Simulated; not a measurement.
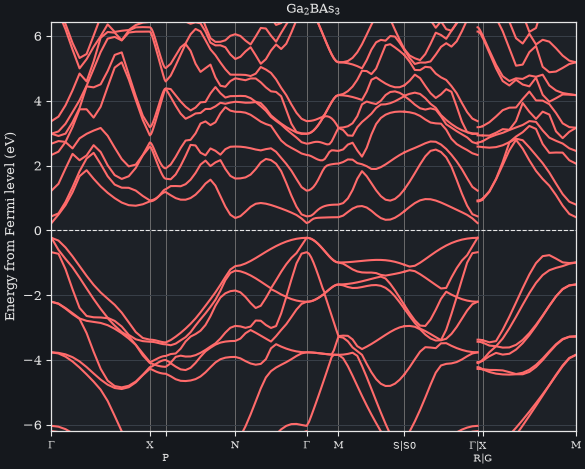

Band structure. Energies are counted from the Fermi level.

**What lattice type does the k path imply?**

A body-centred tetragonal lattice: the path Γ–X–P–N–Γ–M–S|S0–Γ|X–R|G–M runs through the special points of its Brillouin zone.

System: Ga$_{2}$BAs$_{3}$, space group I-4m2, 6 atoms in the cell.

```cif
data_structure
_symmetry_space_group_name_H-M 'I-4m2'
_symmetry_Int_Tables_number 119
_cell_length_a 3.8073
_cell_length_b 3.8073
_cell_length_c 16.6658
_cell_angle_alpha 90.000
_cell_angle_beta 90.000
_cell_angle_gamma 90.000
_cell_volume 241.58
loop_
_atom_site_label
_atom_site_type_symbol
_atom_site_symmetry_multiplicity
_atom_site_Wyckoff_symbol
_atom_site_fract_x
_atom_site_fract_y
_atom_site_fract_z
_atom_site_occupancy
Ga1 Ga 4 e 0.50000 0.50000 0.34037 1
B1 B 2 b 0.50000 0.50000 0.00000 1
As1 As 4 f 0.00000 0.50000 0.06793 1
As2 As 2 d 0.50000 0.00000 0.25000 1
```

Method: DFT PBE, scalar-relativistic, plane waves, PAW, no spin polarisation, 14×14×14 k mesh, 420 eV cutoff.

**Is there a gap? Give its size, its kind and where the band edges lie.**

The bands leave a gap. The gap along this path is 0.46 eV and direct: both edges lie at Γ.

**What are the direct gaps at M, N and Γ?**

The direct gaps are 1.40 eV at M, 1.49 eV at N and 0.46 eV at Γ.

**How much do the top valence band and the lowest conduction band disperse along the path?**

The top valence band spans 3.2 eV and the lowest conduction band 2.6 eV.

**How many bands meet at the valence-band top?**

Two bands meet at the valence-band top at Γ: it is doubly degenerate (spin aside).

The structure is an invented one, so it need not be a known or stable phase.

Timing: the PBE single point behind this (6 atoms in its input) took 5.6 min of wall time on one thread of Intel Xeon 6975P-C (Granite Rapids), with a peak memory of 2.5 GiB. The command was `dft run input.yaml --threads 1 --pin off --max-ram 2560MiB --backend cpu --events-out ev --progress --plain --runs-dir out`. The host was shared, so the time is rough. The program was a development build.
